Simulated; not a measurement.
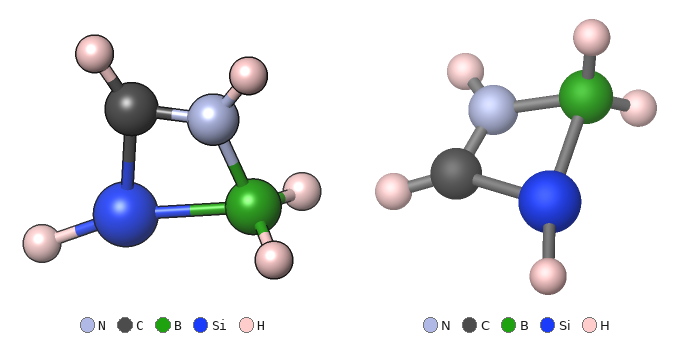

Both panels show the same species.

The species has charge +1 and is a spin singlet. The computed structure is the end point of a PBE0-D4/def2-TZVP optimisation. No frequency run is at hand to confirm it as a minimum.

Description:

It has 9 atoms: 1 carbon, 5 hydrogen, 1 boron, 1 nitrogen and 1 silicon (CH5BNSi(+)). The point group is Cs. Coordination, clear cases only: 1 N trigonal planar; 1 Si T-shaped.

The PBE0-D4/def2-TZVP run behind this (9 atoms in its input) took 24 s of wall time on 2 threads of Arm Neoverse V1. The host was shared, so the time is rough. The program was a development build.
